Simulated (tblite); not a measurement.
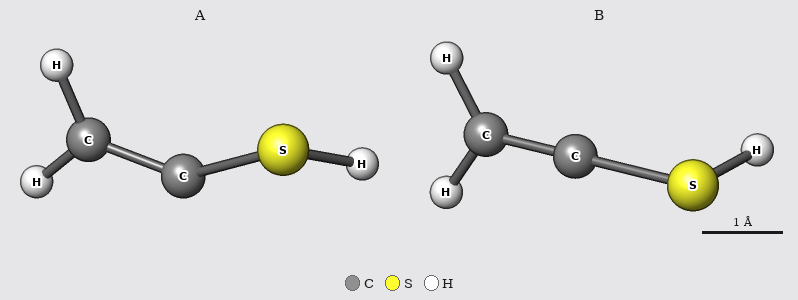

Two geometries of C₂H₃S (multiplicity 2), drawn at one scale. One is the start of a relaxation, the other its converged end. Style: ball-and-stick. Shown at a tilt.

These are results of GFN2-xTB geometry optimisation, gas phase (tblite), not measurements. 

Q: Which one is relaxed?

A: Structure A is the relaxed one. The energy falls by 8.41 kcal/mol in 43 geometry steps. The largest move after the best rigid fit is that of the S atom, 0.47 Å. Largest moves by element: S 0.47 Å, C 0.40 Å, H 0.26 Å. Some distances before and after: C–C 1.282 → 1.301 Å, C–S 1.704 → 1.692 Å, C–H 1.089 → 1.079 Å. Bond angles that change, for instance: C–C–S 178.9° → 137.7°, C–C–H 121.2° → 124.3°, H–C–H 117.9° → 115.0°. The run took 0.08 s on 1 thread of Arm Neoverse V2, on a shared host.
